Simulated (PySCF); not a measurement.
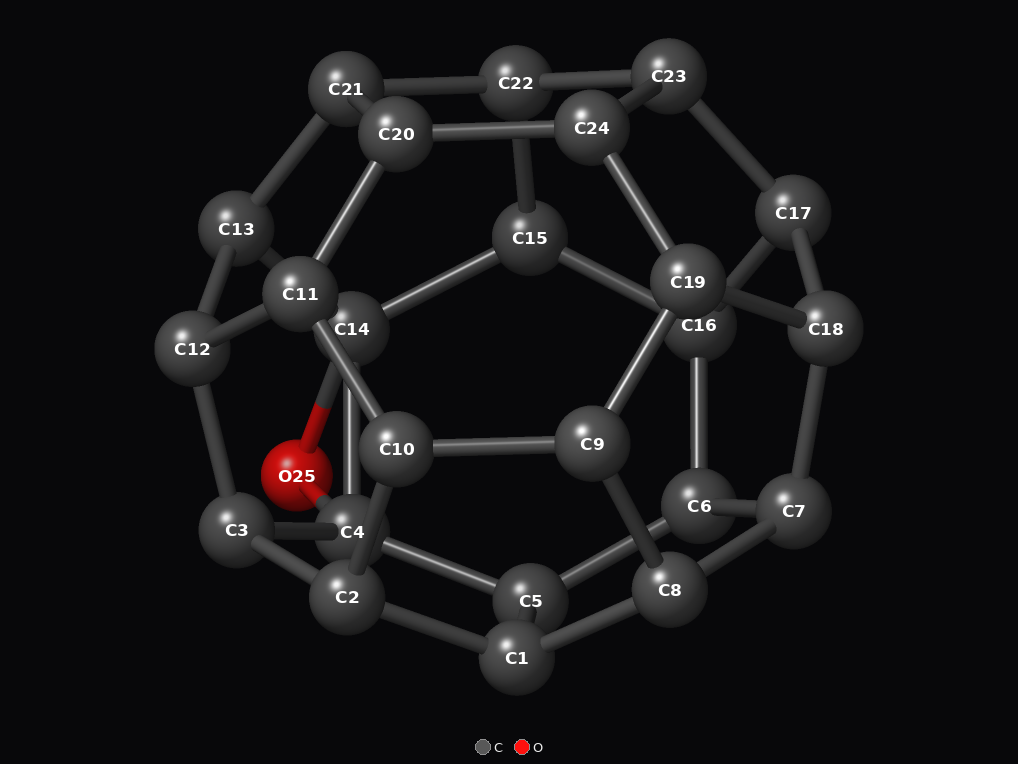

Computed geometry: GFN2-xTB optimisation. No frequency run is at hand to confirm it as a minimum. Properties computed with delta-SCF UKS SCAN, pcX-2 on the ionised atom, pcseg-1 elsewhere, spin-free X2C (atomic blocks) (PySCF 2.14.0).

Give the core-electron binding energies (to vacuum) of C15 1s, O25 1s.

```tsv
atom	level	binding energy (eV)
C15	1s	291.0
O25	1s	540.0
```

The PySCF run behind this (25 atoms in its input) needed 8.8 min of wall time on one thread of Arm Neoverse N1, with a peak memory of 0.76 GiB. The host was shared, so the time is rough.
